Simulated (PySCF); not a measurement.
# UTPSS/def2-TZVPP (core potential) run of CaI (SMILES [Ca][I])

What is the vertical ionisation energy of CaI at UTPSS/def2-TZVPP (core potential)? Input form: a Python script.

Program for the calculation: PySCF 2.14.0.

4 further runs of the same task are left out: 1 that didn't finish, 3 set aside as unsound or not needed.

### 1 Starting point

The species is CaI (2 atoms), meant as a doublet with charge 0. SMILES: `[Ca][I]`. Geometry: a GFN2-xTB relaxation, a rough one for these elements and not checked as a minimum.

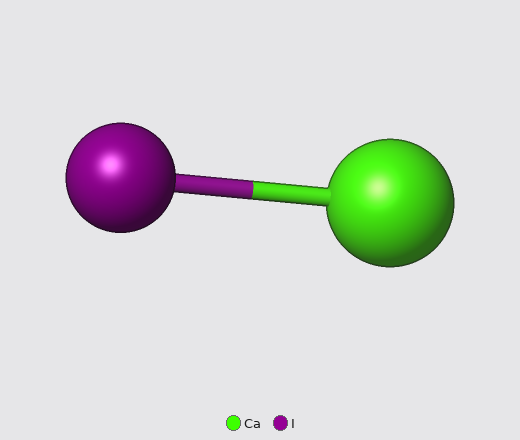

Viewed from a chosen angle; calcium green, iodine purple.

### 2 A single-point energy at UTPSS/def2-TZVPP (core potential)

input.xyz reads:

```xyz
2
CaI
Ca     0.000000     0.000000     0.000000
I      0.000000     0.000000     2.927200
```

job.py reads:

```python
# CaI
from pyscf import gto, dft

mol = gto.M(
    atom='input.xyz',
    ecp={'I': 'def2-svp'},
    spin=1,
    verbose=3,
    basis='def2-tzvpp',
    max_memory=1860,
)

mf = dft.UKS(mol, xc='tpss')
mf.grids.level = 5
mf.conv_tol = 1e-10
mf.kernel()
if not mf.converged:
    mf = mf.newton().run(mf.mo_coeff, mf.mo_occ)

e_final = mf.e_tot
print('E = %.10f Eh' % e_final)
```

Run with:

```bash
$ OMP_NUM_THREADS=1 python job.py
```

Output:

```text
WARN: HOMO -0.477943134201945 >= LUMO -0.477943134201948

WARN: HOMO -0.147424234926875 >= LUMO -0.14742423492665

converged SCF energy = -975.258000899976  <S^2> = 0.75016374  2S+1 = 2.0001637
E = -975.2580009000 Eh
```

Wall time 33 s (1 thread of Arm Neoverse V1, shared host); peak memory 0.45 GiB.

### 3 The singlet cation

input.xyz is that of step 2.

job.py reads:

```python
from pyscf import gto, dft

mol = gto.M(
    atom='input.xyz',
    max_memory=1860,
    basis='def2-tzvpp',
    charge=1,
    ecp={'I': 'def2-svp'},
    verbose=3,
    spin=0,
)

ks = dft.RKS(mol)
ks.xc = 'tpss'
ks.conv_tol = 1e-10
ks.grids.level = 5
ks.kernel()
if not ks.converged:
    ks = ks.newton().run(ks.mo_coeff, ks.mo_occ)

e_tot = ks.e_tot
print('E = %.10f Eh' % e_tot)
```

Run with:

```bash
$ OMP_NUM_THREADS=1 python job.py
```

Output:

```text
converged SCF energy = -975.040088069656
E = -975.0400880697 Eh
```

It took 15 s on 1 thread of Arm Neoverse V1, shared host; peak memory 0.43 GiB.

### 4 Outcome

At UTPSS/def2-TZVPP (core potential):

| quantity | value |
| --- | --- |
| doublet CaI: total energy | -975.25800 Eh |
| doublet CaI: dipole moment | 4.46 D |
| doublet CaI: HOMO energy (highest over α and β) | -3.95 eV |
| doublet CaI: LUMO energy (lowest over α and β) | -3.58 eV |
| doublet CaI: ⟨S²⟩ | 0.750 |
| singlet cation: total energy | -975.04009 Eh |
| singlet cation: HOMO energy | -10.11 eV |
| singlet cation: LUMO energy | -7.92 eV |
| singlet cation: HOMO–LUMO gap | 2.19 eV |
| vertical ionisation energy (to the singlet cation) | 5.930 eV |

The vertical ionisation energy comes to 5.93 eV (137 kcal/mol). Only the singlet of the ionised species was computed; a triplet could lie lower.
